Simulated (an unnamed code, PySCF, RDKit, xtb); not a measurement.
# CHB3: a search for the lowest isomer, part 2 of 3

Given the formula CHB3 and nothing else, which arrangement of the atoms is the most stable in the gas at 298.15 K, and what are its properties?

xtb, the unnamed code and PySCF; isolated molecules.

### Step 5. Refinement at B3LYP/6-31G*

5 candidates are relaxed at B3LYP/6-31G* (chosen among the lowest in one piece, with other spins of them). The first, c852a:

Contents of input.xyz:

```xyz
5

C     -0.408733    -0.641304    -1.130055
B     -1.755939    -0.859897    -1.522447
B      0.286159     0.588228    -1.609081
B     -1.213661     0.463622    -2.120838
H      1.337946     1.068153    -1.491743
```

Contents of job.py:

```python
from pyscf import gto, dft
from pyscf.geomopt.geometric_solver import kernel as optimise

mol = gto.Mole()
mol.atom = 'input.xyz'
mol.verbose = 3
mol.basis = '6-31g*'
mol.max_memory = 1860
mol.charge = 0
mol.build()

mf = dft.RKS(mol)
mf.xc = 'b3lyp'
mf = mf.density_fit(auxbasis='def2-universal-jkfit')
mf.max_cycle = 100
mf.conv_tol = 1e-10
mf.grids.level = 4
converged, mol_eq = optimise(mf, maxsteps=100, convergence_set='GAU_TIGHT')
print('converged:', converged)
print(mol_eq.tostring())

mf.reset(mol_eq)
mol = mol_eq
mf.kernel()
if not mf.converged:
    mf = mf.newton().run(mf.mo_coeff, mf.mo_occ)
energy = mf.e_tot
print('E(%s) = %.9f' % ('B3LYP', energy))
```

Launch:

```bash
$ OMP_NUM_THREADS=1 python job.py
```

The log of the run:

```text
#|     Arguments passed to driver run_optimizer():      |#
convergence_set           GAU_TIGHT
maxiter                   100
----------------------------------------------------------
Custom engine selected.
Bonds will be generated from interatomic distances less than 1.20 times sum of covalent radii
15 internal coordinates being used (instead of 15 Cartesians)
Internal coordinate system (atoms numbered from 1):
Distance 1-2
Distance 1-3
Distance 1-4
Distance 2-4
Distance 3-4
Distance 3-5
Angle 2-1-4
Angle 3-1-4
Angle 1-2-4
Angle 1-3-5
Angle 4-3-5
Angle 1-4-3
Angle 2-4-3
Out-of-Plane 1-2-3-4
Out-of-Plane 3-1-4-5
Out-of-Plane 4-1-2-3
Dihedral 3-1-2-4
Dihedral 2-1-3-4
Dihedral 2-1-3-5
Dihedral 4-1-3-5
Dihedral 2-1-4-3
Dihedral 3-1-4-2
Dihedral 1-2-4-3
Dihedral 1-3-4-2
Dihedral 5-3-4-1
Dihedral 5-3-4-2
Translation-X 1-5
Translation-Y 1-5
Translation-Z 1-5
Rotation-A 1-5
Rotation-B 1-5
Rotation-C 1-5
> ===== Optimization Info: ====
> Job type: Energy minimization
> Maximum number of optimization cycles: 100
> Initial / maximum trust radius (Angstrom): 0.100 / 0.300
> Convergence Criteria:
> Will converge when all 5 criteria are reached:
>  |Delta-E| < 1.00e-06
>  RMS-Grad  < 1.00e-05
>  Max-Grad  < 1.50e-05
>  RMS-Disp  < 4.00e-05
>  Max-Disp  < 6.00e-05
> === End Optimization Info ===

Geometry optimization cycle 1
Cartesian coordinates (Angstrom)
 Atom        New coordinates             dX        dY        dZ
   C  -0.408733  -0.641304  -1.130055    0.000000  0.000000  0.000000
   B  -1.755939  -0.859897  -1.522447    0.000000  0.000000  0.000000
   B   0.286159   0.588228  -1.609081    0.000000  0.000000  0.000000
   B  -1.213661   0.463622  -2.120838    0.000000  0.000000  0.000000
   H   1.337946   1.068153  -1.491743    0.000000  0.000000  0.000000

WARN: Mole.unit (angstrom) is changed to Bohr

converged SCF energy = -113.051979015019
--------------- DFRKS_Scanner gradients ---------------
         x                y                z
0 C     0.0450852391    -0.0071182475     0.0219062295
1 B    -0.0219436431    -0.0041481133    -0.0059751148
2 B    -0.0151669204    -0.0041844263    -0.0032404363
3 B     0.0014460919     0.0227422105    -0.0134104817
4 H    -0.0094212219    -0.0072898026     0.0007200705
----------------------------------------------
cycle 1: E = -113.051979015  dE = -113.052  norm(grad) = 0.0647863
Step    0 : Gradient = 2.897e-02/5.063e-02 (rms/max) Energy = -113.0519790150
Hessian Eigenvalues: 2.32915e-02 3.05475e-02 5.00000e-02 ... 2.76568e-01 3.13633e-01 3.99835e-01

Geometry optimization cycle 2
Cartesian coordinates (Angstrom)
 Atom        New coordinates             dX        dY        dZ
   C  -0.449546  -0.629835  -1.152870   -0.040813  0.011469 -0.022815
   B  -1.766509  -0.875569  -1.517199   -0.010570 -0.015672  0.005248
   B   0.308546   0.593445  -1.603680    0.022387  0.005217  0.005401
   B  -1.223415   0.439135  -2.109556   -0.009754 -0.024487  0.011282
   H   1.376719   1.091540  -1.490875    0.038773  0.023387  0.000868
converged SCF energy = -113.056509376672
--------------- DFRKS_Scanner gradients ---------------
         x                y                z
0 C     0.0069040949    -0.0121454268     0.0100726317
1 B     0.0006489925     0.0003567287     0.0000761132
2 B    -0.0016532426     0.0024645242    -0.0020419992
3 B    -0.0073021640     0.0100002306    -0.0090274725
4 H     0.0014004674    -0.0006768174     0.0009217459
----------------------------------------------
cycle 2: E = -113.056509377  dE = -0.00453036  norm(grad) = 0.0234149
Step    1 : Displace = 3.502e-02/4.815e-02 (rms/max) Trust = 1.000e-01 (=) Grad = 1.047e-02/1.722e-02 (rms/max) E (change) = -113.0565093767 (-4.530e-03) Quality = 1.263
Hessian Eigenvalues: 2.32914e-02 3.05471e-02 5.00000e-02 ... 2.84625e-01 3.27026e-01 4.37908e-01

Geometry optimization cycle 3
Cartesian coordinates (Angstrom)
 Atom        New coordinates             dX        dY        dZ
   C  -0.465093  -0.615355  -1.167657   -0.015548  0.014480 -0.014787
   B  -1.775415  -0.882348  -1.516732   -0.008907 -0.006779  0.000466
   B   0.319298   0.592813  -1.599276    0.010752 -0.000632  0.004404
   B  -1.216864   0.424092  -2.097663    0.006551 -0.015044  0.011892
   H   1.384004   1.099558  -1.492923    0.007285  0.008018 -0.002049
converged SCF energy = -113.057286171861
--------------- DFRKS_Scanner gradients ---------------
         x                y                z
0 C    -0.0051937481    -0.0036253291     0.0001526150
1 B     0.0051604815     0.0021529609     0.0007236435
2 B     0.0027443690     0.0021710024    -0.0001875663
3 B    -0.0041158492    -0.0009532995    -0.0010585834
4 H     0.0014034740     0.0002533535     0.0003704448
----------------------------------------------
cycle 3: E = -113.057286172  dE = -0.000776795  norm(grad) = 0.0102641
Step    2 : Displace = 1.711e-02/2.588e-02 (rms/max) Trust = 1.414e-01 (+) Grad = 4.590e-03/6.336e-03 (rms/max) E (change) = -113.0572861719 (-7.768e-04) Quality = 1.067
Hessian Eigenvalues: 2.32910e-02 3.05461e-02 5.00000e-02 ... 2.84210e-01 3.23487e-01 4.54800e-01

Geometry optimization cycle 4
Cartesian coordinates (Angstrom)
 Atom        New coordinates             dX        dY        dZ
   C  -0.463754  -0.613814  -1.168009    0.001339  0.001541 -0.000352
   B  -1.778189  -0.882666  -1.517689   -0.002773 -0.000317 -0.000957
   B   0.319183   0.591066  -1.598334   -0.000115 -0.001747  0.000941
   B  -1.212098   0.424064  -2.095720    0.004766 -0.000027  0.001943
   H   1.380858   1.100177  -1.494529   -0.003146  0.000619 -0.001606
converged SCF energy = -113.057357462662
--------------- DFRKS_Scanner gradients ---------------
         x                y                z
0 C    -0.0012087216    -0.0006597100    -0.0000916360
1 B     0.0011799980     0.0006927895     0.0000527531
2 B     0.0010427816     0.0007243301     0.0000101763
3 B    -0.0014583121    -0.0007436644    -0.0001368283
4 H     0.0004430047    -0.0000150234     0.0001659823
----------------------------------------------
cycle 4: E = -113.057357463  dE = -7.12908e-05  norm(grad) = 0.00288347
Step    3 : Displace = 3.356e-03/5.140e-03 (rms/max) Trust = 2.000e-01 (+) Grad = 1.290e-03/1.643e-03 (rms/max) E (change) = -113.0573574627 (-7.129e-05) Quality = 1.277
Hessian Eigenvalues: 2.32893e-02 3.05420e-02 4.99999e-02 ... 2.81690e-01 3.17293e-01 4.17465e-01

Geometry optimization cycle 5
Cartesian coordinates (Angstrom)
 Atom        New coordinates             dX        dY        dZ
   C  -0.463158  -0.614039  -1.167582    0.000597 -0.000225  0.000427
   B  -1.778859  -0.882429  -1.518147   -0.000671  0.000236 -0.000458
   B   0.318752   0.589890  -1.597858   -0.000431 -0.001177  0.000476
   B  -1.209501   0.424858  -2.095135    0.002597  0.000794  0.000585
   H   1.378859   1.100641  -1.495592   -0.001999  0.000464 -0.001063
converged SCF energy = -113.057365224631
--------------- DFRKS_Scanner gradients ---------------
         x                y                z
0 C     0.0001357550     0.0000731035    -0.0000043577
1 B    -0.0000339038     0.0000061280    -0.0000085322
2 B    -0.0000852222     0.0000535783    -0.0000390249
3 B    -0.0000166805    -0.0000387528     0.0000047058
4 H    -0.0000012386    -0.0000953298     0.0000476219
----------------------------------------------
cycle 5: E = -113.057365225  dE = -7.76197e-06  norm(grad) = 0.000223312
Step    4 : Displace = 1.797e-03/2.771e-03 (rms/max) Trust = 2.828e-01 (+) Grad = 9.987e-05/1.542e-04 (rms/max) E (change) = -113.0573652246 (-7.762e-06) Quality = 1.016
Hessian Eigenvalues: 2.32829e-02 3.05280e-02 4.99989e-02 ... 2.82261e-01 3.23394e-01 4.27841e-01

Geometry optimization cycle 6
Cartesian coordinates (Angstrom)
 Atom        New coordinates             dX        dY        dZ
   C  -0.463313  -0.614197  -1.167524   -0.000156 -0.000158  0.000058
   B  -1.778999  -0.882389  -1.518247   -0.000139  0.000041 -0.000099
   B   0.318917   0.589690  -1.597707    0.000165 -0.000199  0.000151
   B  -1.209282   0.424878  -2.095037    0.000219  0.000020  0.000098
   H   1.378840   1.101009  -1.495824   -0.000019  0.000367 -0.000232
converged SCF energy = -113.057365374054
--------------- DFRKS_Scanner gradients ---------------
         x                y                z
0 C     0.0000438753     0.0000341281    -0.0000123379
1 B    -0.0000328846    -0.0000150004     0.0000019759
2 B    -0.0000608852     0.0000550669    -0.0000383432
3 B     0.0000404422    -0.0000261629     0.0000230849
4 H     0.0000081560    -0.0000493013     0.0000260179
----------------------------------------------
cycle 6: E = -113.057365374  dE = -1.49423e-07  norm(grad) = 0.000137073
Step    5 : Displace = 2.889e-04/4.032e-04 (rms/max) Trust = 3.000e-01 (+) Grad = 6.130e-05/9.061e-05 (rms/max) E (change) = -113.0573653741 (-1.494e-07) Quality = 1.468
Hessian Eigenvalues: 2.30170e-02 3.00484e-02 4.98378e-02 ... 2.82313e-01 3.35120e-01 4.18543e-01

Geometry optimization cycle 7
Cartesian coordinates (Angstrom)
 Atom        New coordinates             dX        dY        dZ
   C  -0.463404  -0.614378  -1.167420   -0.000091 -0.000181  0.000104
   B  -1.779064  -0.882288  -1.518358   -0.000065  0.000100 -0.000111
   B   0.319104   0.589448  -1.597539    0.000187 -0.000242  0.000168
   B  -1.209126   0.424945  -2.094981    0.000156  0.000067  0.000056
   H   1.378795   1.101403  -1.496084   -0.000045  0.000394 -0.000260
converged SCF energy = -113.057365441012
--------------- DFRKS_Scanner gradients ---------------
         x                y                z
0 C    -0.0000204711    -0.0000273746     0.0000058918
1 B    -0.0000078316    -0.0000047766     0.0000016332
2 B    -0.0000155237     0.0000412519    -0.0000234345
3 B     0.0000331046    -0.0000056701     0.0000129232
4 H     0.0000094154    -0.0000046967     0.0000033698
----------------------------------------------
cycle 7: E = -113.057365441  dE = -6.69584e-08  norm(grad) = 7.2104e-05
Step    6 : Displace = 2.986e-04/4.167e-04 (rms/max) Trust = 3.000e-01 (=) Grad = 3.225e-05/4.992e-05 (rms/max) E (change) = -113.0573654410 (-6.696e-08) Quality = 1.126
Hessian Eigenvalues: 2.26959e-02 2.96394e-02 4.92146e-02 ... 2.82300e-01 3.56031e-01 4.26965e-01

Geometry optimization cycle 8
Cartesian coordinates (Angstrom)
 Atom        New coordinates             dX        dY        dZ
   C  -0.463385  -0.614365  -1.167414    0.000019  0.000013  0.000006
   B  -1.779038  -0.882262  -1.518369    0.000025  0.000026 -0.000011
   B   0.319154   0.589400  -1.597509    0.000050 -0.000048  0.000029
   B  -1.209119   0.424973  -2.094983    0.000008  0.000029 -0.000002
   H   1.378785   1.101474  -1.496134   -0.000010  0.000071 -0.000050
converged SCF energy = -113.05736544769
--------------- DFRKS_Scanner gradients ---------------
         x                y                z
0 C    -0.0000138049    -0.0000170393     0.0000039625
1 B    -0.0000036060    -0.0000001274    -0.0000007196
2 B    -0.0000050616     0.0000213154    -0.0000107900
3 B     0.0000186012    -0.0000044737     0.0000081567
4 H     0.0000025650    -0.0000009405    -0.0000002275
----------------------------------------------
cycle 8: E = -113.057365448  dE = -6.67765e-09  norm(grad) = 3.9327e-05
Step    7 : Displace = 4.915e-05/8.752e-05 (rms/max) Trust = 3.000e-01 (=) Grad = 1.759e-05/2.442e-05 (rms/max) E (change) = -113.0573654477 (-6.678e-09) Quality = 1.402
Hessian Eigenvalues: 2.18529e-02 2.92170e-02 4.56216e-02 ... 2.80060e-01 2.93481e-01 4.19585e-01

Geometry optimization cycle 9
Cartesian coordinates (Angstrom)
 Atom        New coordinates             dX        dY        dZ
   C  -0.463335  -0.614320  -1.167422    0.000050  0.000046 -0.000008
   B  -1.778983  -0.882248  -1.518356    0.000055  0.000015  0.000013
   B   0.319195   0.589392  -1.597508    0.000041 -0.000008  0.000001
   B  -1.209131   0.425005  -2.094995   -0.000012  0.000032 -0.000012
   H   1.378795   1.101530  -1.496170    0.000010  0.000056 -0.000037
converged SCF energy = -113.057365450147
--------------- DFRKS_Scanner gradients ---------------
         x                y                z
0 C    -0.0000025788    -0.0000043343     0.0000019445
1 B     0.0000013646     0.0000031993    -0.0000016507
2 B     0.0000030034     0.0000023635     0.0000009594
3 B    -0.0000034823    -0.0000029045    -0.0000001578
4 H     0.0000003888     0.0000004102    -0.0000007123
----------------------------------------------
cycle 9: E = -113.05736545  dE = -2.45669e-09  norm(grad) = 8.99897e-06
Step    8 : Displace = 3.059e-05/5.039e-05 (rms/max) Trust = 3.000e-01 (=) Grad = 4.024e-06/5.405e-06 (rms/max) E (change) = -113.0573654501 (-2.457e-09) Quality = 1.010
Hessian Eigenvalues: 2.18529e-02 2.92170e-02 4.56216e-02 ... 2.80060e-01 2.93481e-01 4.19585e-01
Converged! =D

converged: True
C          -0.46333550       -0.61431957       -1.16742210
B          -1.77898293       -0.88224751       -1.51835557
B           0.31919509        0.58939180       -1.59750848
B          -1.20913078        0.42500478       -2.09499533
H           1.37879541        1.10152959       -1.49617040
converged SCF energy = -113.057365450131
E(B3LYP) = -113.057365450
```

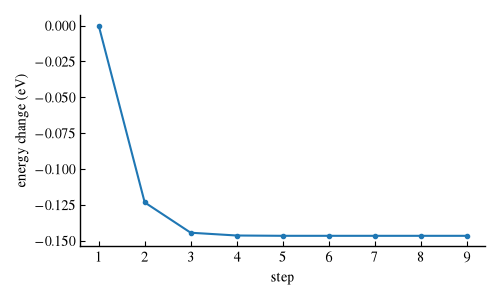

Energy along the run, all evaluated steps.

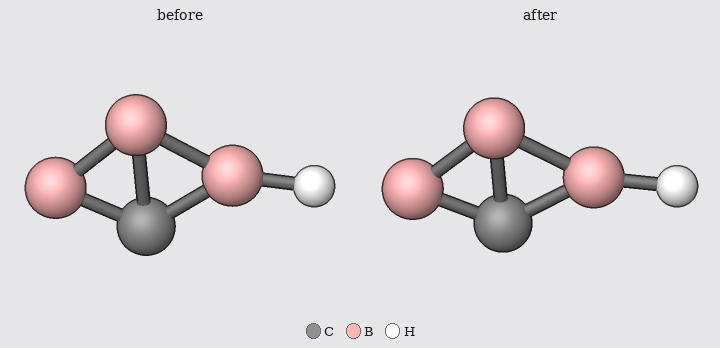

Before and after, at one scale.

After the run. Bond lengths: C1–B2 1.388 Å, C1–B3 1.499 Å, C1–B4 1.580 Å, B2–B4 1.538 Å, B3–B4 1.616 Å, B3–H5 1.181 Å. Angles: C1–B2–B4 65.1°, B2–C1–B3 125.3°, B2–C1–B4 62.0°, B3–C1–B4 63.2°, C1–B3–B4 60.8°, C1–B4–B2 52.8°, C1–B4–B3 55.9°, B2–B4–B3 108.8°, C1–B3–H5 142.4°, B4–B3–H5 156.8°.

### Step 6. Ranking at B3LYP/6-31G*

| label | spin | r2SCAN-D4/def2-SVP (kcal/mol) | B3LYP/6-31G*, relaxed (kcal/mol) | note |
| --- | --- | --- | --- | --- |
| c852a | singlet | 0.0 | 0.0 |  |
| c779 | singlet | 3.7 | 0.3 | same minimum as c016 |
| c016 | singlet | 1.5 | 0.3 |  |
| c852at | triplet | 12.3 | 12.6 |  |
| c156a | singlet | 17.4 | 17.4 |  |

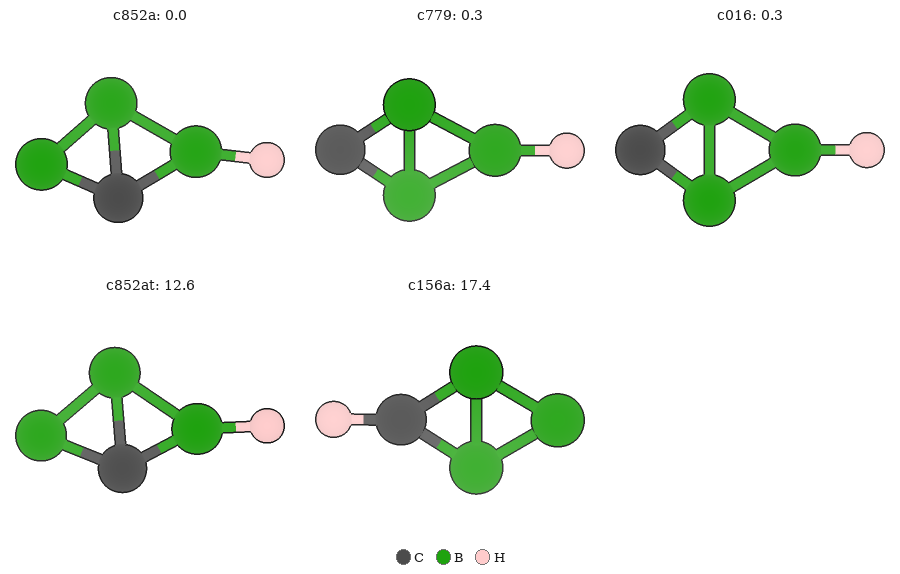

The relaxed structures, with energies at B3LYP/6-31G* in kcal/mol.

### Step 7. Vibrations and thermal terms

The lowest few in one piece go on as finalists (c156a drops out). Harmonic vibrations at B3LYP/6-31G* test each finalist and give the zero-point energy and the thermal terms. The first, c852a:

Contents of input.yaml:

```yaml
crystal:
  periodic: [false, false, false]
  atoms:
    - {symbol: C, position_ang: [-0.463335, -0.614320, -1.167422]}
    - {symbol: B, position_ang: [-1.778983, -0.882248, -1.518356]}
    - {symbol: B, position_ang: [0.319195, 0.589392, -1.597508]}
    - {symbol: B, position_ang: [-1.209131, 0.425005, -2.094995]}
    - {symbol: H, position_ang: [1.378795, 1.101530, -1.496170]}
basis:
  gaussian: {orbitals: 6-31G_st_-spherical.json}
hamiltonian: {xc: {name: B3LYP}}
scf: {lower_state_search: "off"}
phonons: {}
```

The basis set 6-31G* is read from a file made from the Basis Set Exchange's data (not shown).

Launch:

```bash
$ dft run input.yaml --threads 1 --pin off --max-ram 2610MiB --events-out events.jsonl --progress --plain --runs-dir runs
```

The log of the run (excerpt; [...] marks lines left out):

```text
Warning: RAYON_NUM_THREADS=1 ignored (pool sized by the plan → 1); use --threads N
Functional definition: B3LYP
  name "B3LYP"
[...]
687 factors; integrals over basis functions are off by at most 2.7e-4 eV
[...]
mean field -3076.44721492 eV, -113.0573498574 hartree, gradient 2.0e-6 eV, S^2 0.000000; 0 other end points of the search recorded, 0 dependent functions left out
[...]
Atom 3 at    -1.209131     0.425005    -2.094995 Å, force     0.000286    -0.000019     0.000138 eV/Å
Atom 4 at     1.378795     1.101530    -1.496170 Å, force     0.000140     0.000072     0.000042 eV/Å
Dipole moment:    -0.037843    -0.030783     0.004024 e Å
Vibrations: 317.48 745.90 777.82 821.49 870.42 1169.37 1212.65 1563.76 2792.05 cm⁻¹, zero-point energy 0.636718 eV
Checks for a lower state left out: stability, starts, cluster_reference, orbital_swaps, neighbouring_geometries, increment
```

Wall time 82 s (1 thread of Intel Xeon at 2.50GHz (Skylake/Cascade Lake), shared host).

### Step 8. Zero-point energy and free-energy terms

At 298.15 K and 1 atm, ideal gas, rigid rotor and harmonic oscillator:

| label | SMILES | spin | point group | lowest mode (cm⁻¹) | zero-point (kcal/mol) | G − E (kcal/mol) |
| --- | --- | --- | --- | --- | --- | --- |
| c852a | B1=C2BB12 | singlet | Cs | 317 | 14.7 | -0.8 |
| c016 | B1B2[C+]=[B-]12 | singlet | C2v | 302 | 14.5 | -0.7 |
| c852at | B1=C2BB12 | triplet | Cs | 327 | 13.4 | -2.9 |

### Step 9. The final energy

Single points at CCSD(T)/def2-TZVPP on the refined geometries decide the order.

c852a, CCSD(T)/def2-TZVPP:

input.yaml: that of step 7 with these lines changed.

```diff
@@ -1 +1,3 @@
+basis:
+  gaussian: {orbitals: def2-TZVPP}
 crystal:
@@ -8,6 +10,2 @@
     - {symbol: H, position_ang: [1.378795, 1.101530, -1.496170]}
-basis:
-  gaussian: {orbitals: 6-31G_st_-spherical.json}
-hamiltonian: {xc: {name: B3LYP}}
-scf: {lower_state_search: "off"}
-phonons: {}
+correlation: {method: ccsd_t, frozen_orbitals: {C: 1, H: 0, B: 1}}
```

Launch:

```bash
$ dft run input.yaml --threads 1 --pin off --max-ram 2610MiB --events-out events.jsonl --progress --plain --runs-dir runs
```

The log of the run (excerpt; [...] marks lines left out):

```text
Warning: RAYON_NUM_THREADS=1 ignored (pool sized by the plan → 1); use --threads N
Functional definition: HF
  name "HF"
[...]
848 factors; integrals over basis functions are off by at most 1.1e-3 eV
[...]
mean field -3056.44437052 eV, -112.3222588843 hartree, gradient 4.7e-6 eV, S^2 0.000000; 0 other end points of the search recorded, 0 dependent functions left out; unrestricted orbitals would lower it
[...]
4 core orbitals not correlated: weight in the atoms' cores, before any rotation towards them, 1.000 or more for the frozen orbitals, at most 0.000 for the correlated occupied ones
reference -3056.44437052 eV, -112.3222588843 hartree; 7, 7 occupied and 127, 127 virtual orbitals, 848 factors
second order -11.69376619 eV of doubles, -0.00000000 eV of singles
cycle   1  -11.56852968 eV  change    1.3e-1 eV  update   1.1e-1
[...]
cycle  13  -12.13519813 eV  change   -1.5e-5 eV  update   1.3e-5
perturbative correction -0.88833318 eV, -0.0326456421 hartree
Total energy: -3069.46790183 eV, -112.8008648321 hartree
```

It took 36 s on 1 thread of Intel Xeon at 2.50GHz (Skylake/Cascade Lake), shared host; peak memory 0.77 GiB.

### Step 10. c016 at CCSD(T)/def2-TZVPP

Contents of input.yaml:

```yaml
crystal:
  periodic: [false, false, false]
  atoms:
    - {symbol: C, position_ang: [1.137362, 1.067094, 0.053849]}
    - {symbol: B, position_ang: [0.049131, 0.668463, -0.743431]}
    - {symbol: B, position_ang: [-0.653672, -0.721611, -0.239307]}
    - {symbol: B, position_ang: [0.628051, -0.129711, 0.589638]}
    - {symbol: H, position_ang: [-1.483423, -1.550331, -0.375114]}
basis:
  gaussian:
    orbitals: def2-TZVPP
correlation:
  method: ccsd_t
  frozen_orbitals: {C: 1, H: 0, B: 1}
```

Launch:

```bash
$ dft run input.yaml --threads 1 --pin off --max-ram 2610MiB --events-out events.jsonl --progress --plain --runs-dir runs
```

The log of the run (excerpt; [...] marks lines left out):

```text
Warning: RAYON_NUM_THREADS=1 ignored (pool sized by the plan → 1); use --threads N
Functional definition: HF
  name "HF"
[...]
849 factors; integrals over basis functions are off by at most 1.5e-3 eV
[...]
mean field -3056.47593070 eV, -112.3234186994 hartree, gradient 2.1e-6 eV, S^2 0.000000; 0 other end points of the search recorded, 0 dependent functions left out; unrestricted orbitals would lower it
4 core orbitals not correlated: weight in the atoms' cores, before any rotation towards them, 1.000 or more for the frozen orbitals, at most 0.000 for the correlated occupied ones
reference -3056.47593070 eV, -112.3234186994 hartree; 7, 7 occupied and 127, 127 virtual orbitals, 849 factors
second order -11.45630190 eV of doubles, -0.00000000 eV of singles
cycle   1  -11.40351122 eV  change    5.3e-2 eV  update   1.3e-1
[...]
cycle  12  -11.99295479 eV  change    3.6e-6 eV  update   6.5e-6
perturbative correction -0.85967030 eV, -0.0315923009 hartree
Total energy: -3069.32855579 eV, -112.7957439595 hartree
```

Run time: 43 s. Hardware: 1 thread of Intel Xeon at 2.50GHz (Skylake/Cascade Lake), shared host; peak memory 0.77 GiB.

For c852a, c016 the log finds that unrestricted Hartree-Fock orbitals lie lower, a sign to watch the closed-shell reference there.

(Continued in part 3 of 3.)
